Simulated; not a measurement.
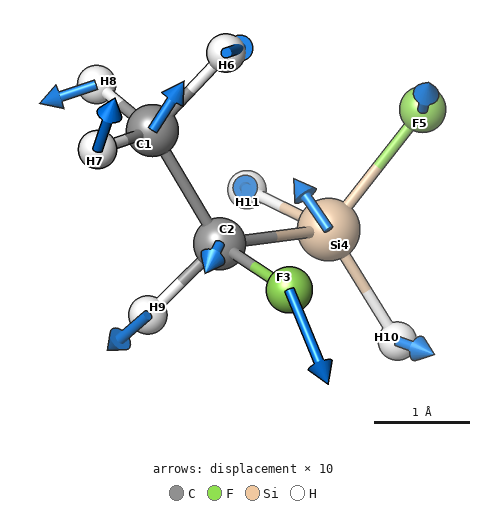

This is a relaxation of C2H6F2Si (coarse preliminary run). The starting structure is drawn; blue arrows show the displacements, 10 times their true length. The two geometries are superimposed by the best rigid fit.

A ball-and-stick model, seen from a free direction.

The start comes from a force field.

Method: RKS PBE-D4/def2-SVP.

Input file:
```yaml
crystal:
  periodic: [false, false, false]
  atoms:
    - {symbol: C, position_ang: [-0.865000, -0.330500, 1.075800]}
    - {symbol: C, position_ang: [0.450100, -0.285300, 0.397500]}
    - {symbol: F, position_ang: [1.259200, 0.458300, 1.174000]}
    - {symbol: Si, position_ang: [0.591000, 0.395600, -1.341500]}
    - {symbol: F, position_ang: [-0.202500, 1.810700, -1.412400]}
    - {symbol: H, position_ang: [-1.312400, 0.747000, 1.152300]}
    - {symbol: H, position_ang: [-0.807300, -0.682800, 2.084600]}
    - {symbol: H, position_ang: [-1.596900, -0.875800, 0.501700]}
    - {symbol: H, position_ang: [0.854100, -1.286100, 0.442000]}
    - {symbol: H, position_ang: [1.914100, 0.520500, -1.813400]}
    - {symbol: H, position_ang: [-0.219100, -0.528600, -2.239900]}
basis:
  gaussian: {orbitals: def2-SVP}
hamiltonian: {xc: pbe, dispersion: d4}
relax: {f_tol: 0.03, max_steps: 200}
```

Run as
```bash
dft run in.yaml --threads 4 --pin off --events-out ev --progress --plain --max-ram 10444MiB
```

> Atoms of which element are displaced furthest, and by how much?

Fluorine: up to 0.11 Å, against 0.08 Å for hydrogen.

> What did the optimiser do to the structure, and how much energy did it gain?

The largest move after the best rigid fit is that of F3, 0.11 Å. Largest moves by element: F 0.11 Å, H 0.08 Å, Si 0.07 Å, C 0.06 Å. Some distances before and after: Si4–H10 1.410 → 1.499 Å, C2–F3 1.346 → 1.408 Å, C1–H6 1.169 → 1.108 Å, C1–C2 1.480 → 1.521 Å. Bond angles that change, for instance: C1–C2–Si4 120.2° → 114.3°, C2–Si4–H10 114.4° → 110.1°, H6–C1–H8 104.0° → 108.2°. Over 4 geometry steps the energy falls by 0.448 eV. Largest force component: 2.8 eV/Å at the start, 0.017 eV/Å at the end.

Cost: the run behind this (11 atoms in its input) took 5.5 s of wall time on 4 threads of Arm Neoverse V2. The host was shared, so the time is rough. The program was a development build.
